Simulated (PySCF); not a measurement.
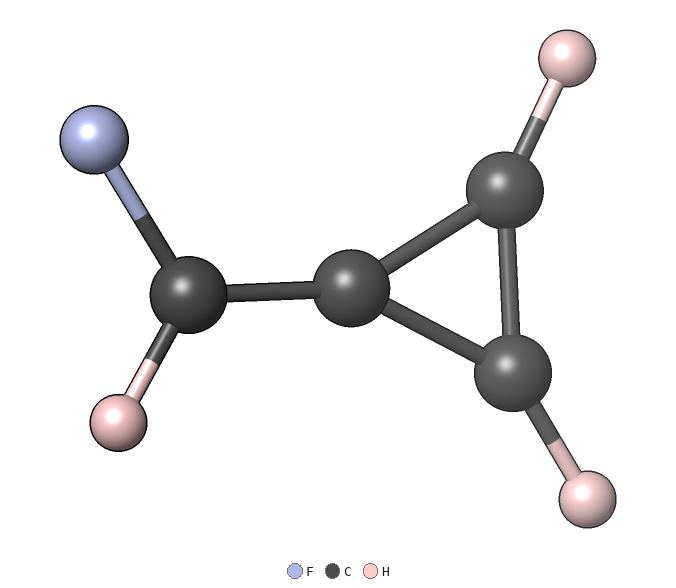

The geometry was computed by an optimisation with PBE0-D3(BJ)/def2-SVP. No frequency run is at hand to confirm it as a minimum.

Describe the molecule.

It has 8 atoms: 4 carbon, 3 hydrogen and 1 fluorine (C₄H₃F). As SMILES it reads `FC=C1C=C1`. Independent rings (smallest set): 1 of 3 members. Among its groups: alkene, C–F bond. The point group is Cs. All atoms lie on one plane. Coordination, clear cases only: 1 C trigonal planar.

The PBE0-D3(BJ)/def2-SVP geometry optimisation behind this (8 atoms in its input) took 35 s on one thread (processor not recorded).
